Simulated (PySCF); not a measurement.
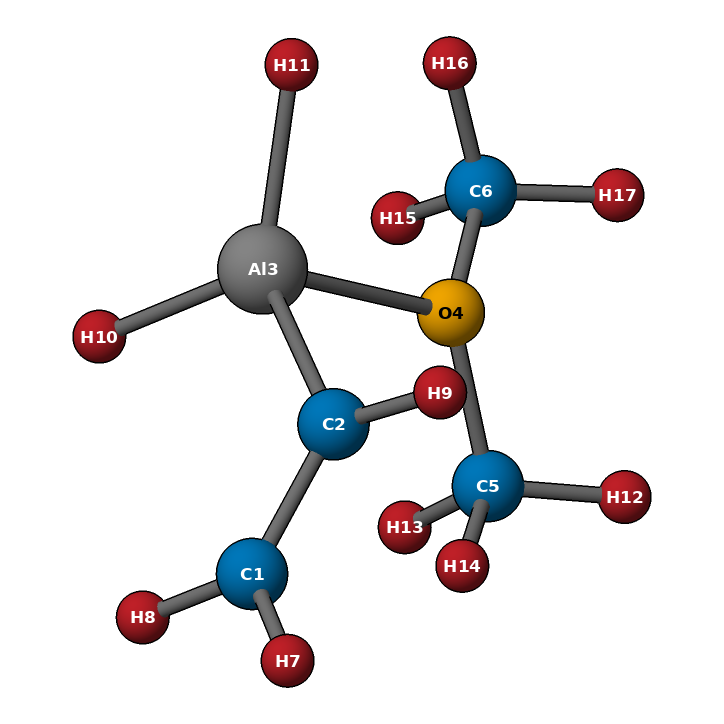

The questions are on ESP-fitted charges. The computed structure is the end point of a PBE0-D3(BJ)/def2-SVP optimisation. No frequency run is at hand to confirm it as a minimum. Level of theory: PBE0/STO-3G, gas phase (PySCF 2.14.0).

List the ESP-fitted charges.

```json
{"atom": "C1", "value (e)": "−0.19"}
{"atom": "C2", "value (e)": "−0.22"}
{"atom": "Al3", "value (e)": "0.51"}
{"atom": "O4", "value (e)": "0.10"}
{"atom": "C5", "value (e)": "−0.38"}
{"atom": "C6", "value (e)": "−0.49"}
{"atom": "H7", "value (e)": "0.06"}
{"atom": "H8", "value (e)": "0.05"}
{"atom": "H9", "value (e)": "0.03"}
{"atom": "H10", "value (e)": "−0.24"}
{"atom": "H11", "value (e)": "−0.26"}
{"atom": "H12", "value (e)": "0.16"}
{"atom": "H13", "value (e)": "0.16"}
{"atom": "H14", "value (e)": "0.14"}
{"atom": "H15", "value (e)": "0.19"}
{"atom": "H16", "value (e)": "0.19"}
{"atom": "H17", "value (e)": "0.18"}
```

Run time: the PBE0/STO-3G NMR shielding run behind this (17 atoms in its input) took 4.2 s on one thread (processor not recorded).
